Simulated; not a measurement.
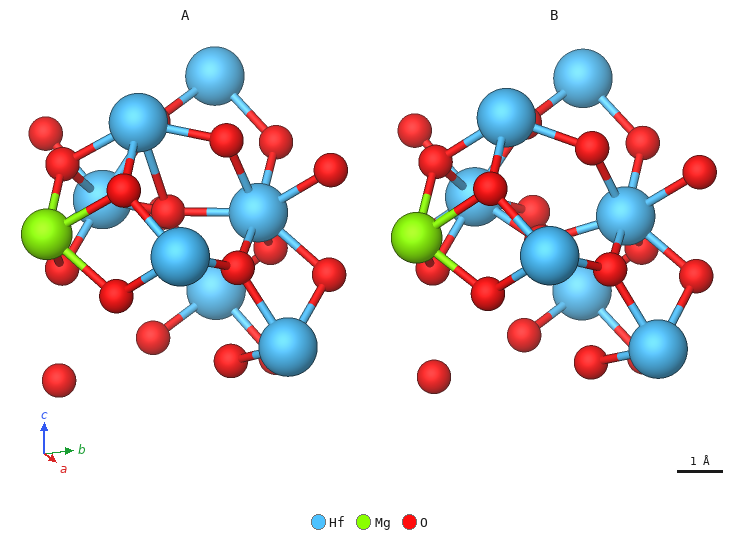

Two geometries of a defect cell of composition Hf30MgO64, drawn at one scale. One is the start of a relaxation, the other its converged end. Style: ball-and-stick. Shown: the atoms within 4.2 Å of the atom that moves most (axes of the cell of the calculation (origin shifted)), slightly off an axis.

Method: DFT, PBEsol, PAW, plane waves. Set-up: plane-wave cutoff 420 eV; k-point mesh 1 × 1 × 1; mesh shifted by (0.25, 0.25, 0.25); collinear spin; atoms relaxed in a fixed cell; force threshold 0.03 eV/Å; at most 80 steps.

Q: Which of the two is the end point?

A: Structure A is the relaxed one. An O atom moves most: 0.75 Å roughly along +c. Largest moves by element: O 0.75 Å, Hf 0.12 Å, Mg 0.08 Å. The cell doesn't change. Near-neighbour distances that change, for instance: Hf–O 3.364 → 2.507 Å, Mg–O 2.185 → 2.089 Å, Mg–O 2.074 → 2.150 Å, Hf–O 2.131 → 2.200 Å. New bonds form: Hf–O (3.36 → 2.51 Å). Among the angles between lasting bonds that change: Hf–O–Hf 129.5° → 141.8°, Hf–O–Hf 125.6° → 121.7°, Hf–O–Hf 127.6° → 131.0°. Over 8 geometry steps the energy falls by 1.771 eV per cell of the calculation. Largest force component: 1.6 eV/Å at the start, 0.023 eV/Å at the end.

Run time: the PBEsol relaxation behind this (95 atoms in its input) took 16 s (wall time) on one NVIDIA GB200 GPU, with 8 threads of Arm Neoverse V2. Command: `dft run in.yaml --threads 8 --pin off --max-ram 118750MiB --runs-dir r --events-out ev --progress --plain --backend cuda --devices 0, --max-vram 170GiB`. The host was shared with other jobs. The program was a development build.
